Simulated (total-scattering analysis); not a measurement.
# Neighbours and bond angles in liquid Al

The sample is liquid Al at 1340 K, 500 atoms in a periodic box. The method: classical molecular dynamics, Finnis-Sinclair Al potential (Mendelev, file Al_mm.eam.fs of the LAMMPS distribution). The density is 2.29 g/cm³. All curves are averages over 5.2 ps.

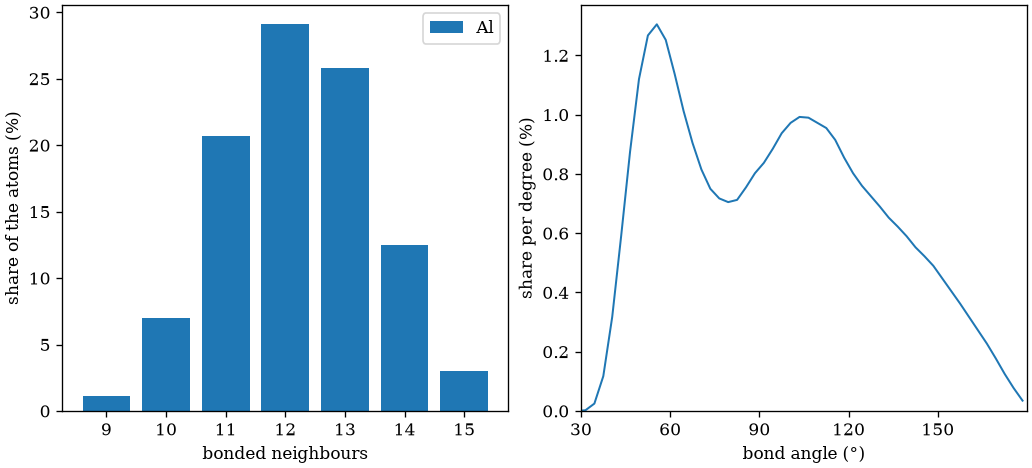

Two atoms count as bonded up to 3.90 Å for Al–Al, the first minimum of their pair function. 29 % of the Al atoms have 12 neighbours (12.23 on average). The angles between two bonds at an atom cluster around 55° and 105°. An angle near 60° belongs to three atoms that are all neighbours of one another, as in dense packings.

Values given without a source come from calculations.

Run time: 56 s on 1 thread of Arm Neoverse V1, shared host (LAMMPS, dynamics of 58013 steps in all, Al, 500 atoms).
